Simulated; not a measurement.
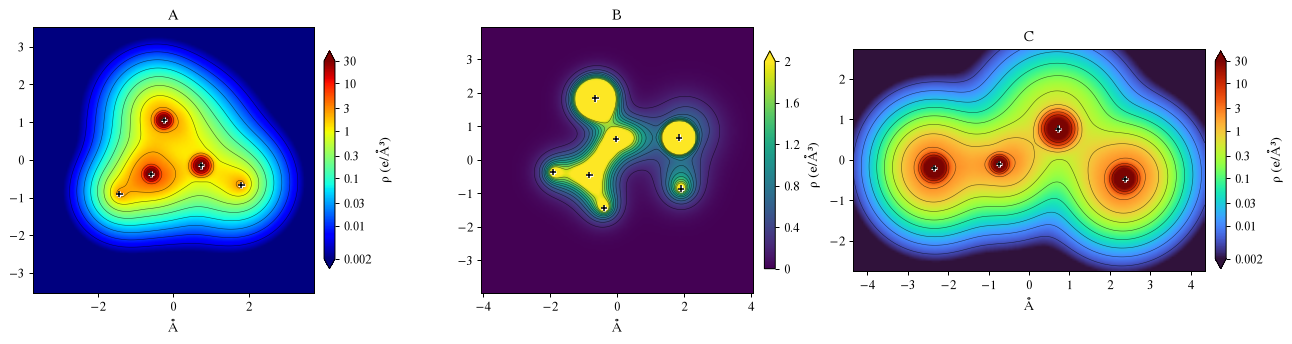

The total electron density of 3 systems, each on a plane through atoms (crosses mark nuclei in the plane).

Level of theory: RKS PBE0-D4/def2-TZVPP.

System 1: CH4BN (SMILES B1CN1), the plane of atoms C2, B1 and N3. Geometry: PBE0-D4/def2-TZVP.

```yaml
atoms:
  - { symbol: B, position_ang: [-0.8018, -0.3766, -0.3568] }
  - { symbol: C, position_ang: [0.1729, 0.7180, 0.1822] }
  - { symbol: N, position_ang: [0.4330, -0.7189, 0.0397] }
  - { symbol: H, position_ang: [-1.8216, -0.7827, -0.7983] }
  - { symbol: H, position_ang: [0.7137, 1.3814, -0.4922] }
  - { symbol: H, position_ang: [0.0927, 1.1013, 1.1990] }
  - { symbol: H, position_ang: [1.2111, -1.3225, 0.2263] }
```

System 2: C2H3FSi, the molecular plane. Geometry: PBE0-D4/def2-TZVP.

| atom | x (Å) | y (Å) | z (Å) |
| --- | --- | --- | --- |
| F | -1.1586 | -1.4075 | 0.6745 |
| C | -0.2264 | -0.5495 | 0.1887 |
| Si | 1.4567 | -1.3130 | -0.2036 |
| C | -0.5924 | 0.7262 | 0.0434 |
| H | 1.9960 | 0.0349 | -0.6656 |
| H | -1.5921 | 1.0638 | 0.3029 |
| H | 0.1167 | 1.4450 | -0.3404 |

System 3: CCl2Si, the molecular plane. Geometry: PBE0-D4/def2-TZVP.

```xyz
4

Cl    1.4941   -0.7434    1.6731
C     0.4559   -0.2761    0.5188
Si   -0.2859    0.9146   -0.4459
Cl   -1.6641    0.1049   -1.7460
```

Question: Which map belongs to which system?

Answer: Panel A is system 1, CH4BN: the plane holds B, C, N and H. B–N (1.34 Å): ρ is about 2 e/Å³ halfway. Panel B is system 2, C2H3FSi: the plane holds F, C, Si and H. C–C (1.34 Å): the density is about 2.4 e/Å³ at the midpoint. Panel C is system 3, CCl2Si: the plane holds Cl, C and Si. C–Cl (1.62 Å): the density is about 1.8 e/Å³ at the midpoint.

Timing: 3 timed runs behind this (PBE0-D4/def2-TZVPP; inputs of 4 to 7 atoms) needed 1.4 to 2.4 s of wall time each, on 2 threads of Arm Neoverse V1 or Arm Neoverse V2. Launch command: `dft run in.yaml --threads 2 --pin off --events-out ev --progress --plain --max-ram 4352MiB`. The hosts were shared, so the times are rough. The program was a development build.
